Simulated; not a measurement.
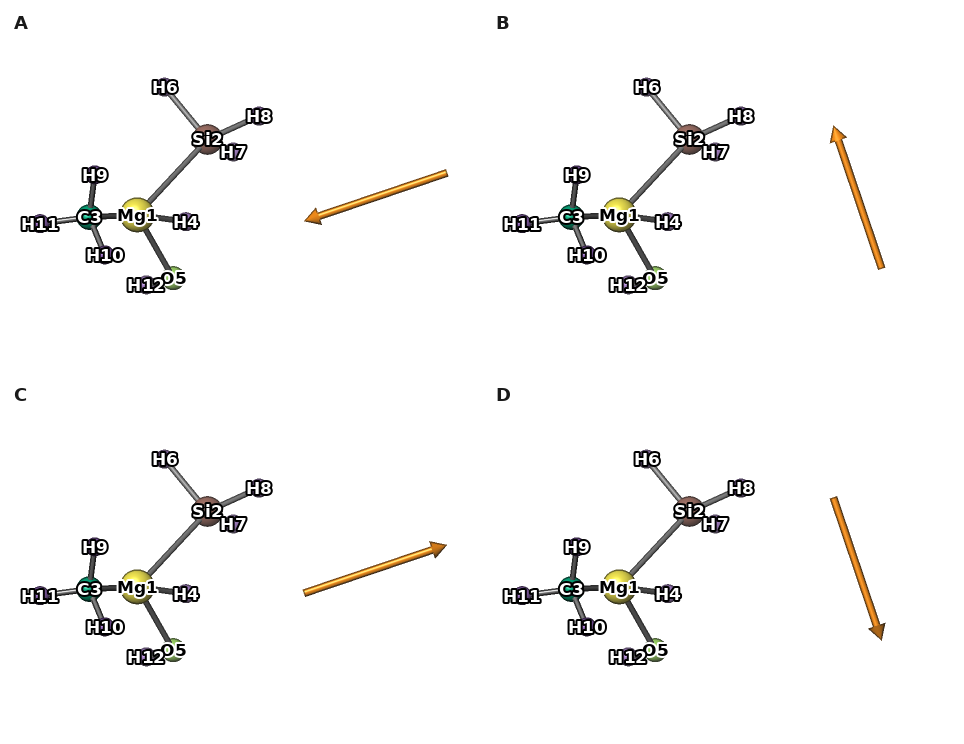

The same molecule four times, each with an arrow. Geometry: start. Level of theory: RKS PBE0-D4/def2-SVP.

**Which arrow points along the dipole moment, from the negative to the positive end?**

A. The dipole moment is 1.78 D; it points from the side of H8 to the side of H11 (the outermost atoms at the two ends).

Timing: the PBE0-D4/def2-SVP run behind this (12 atoms in its input) needed 6.3 min of wall time on 4 threads (processor not recorded). The program was a development build.
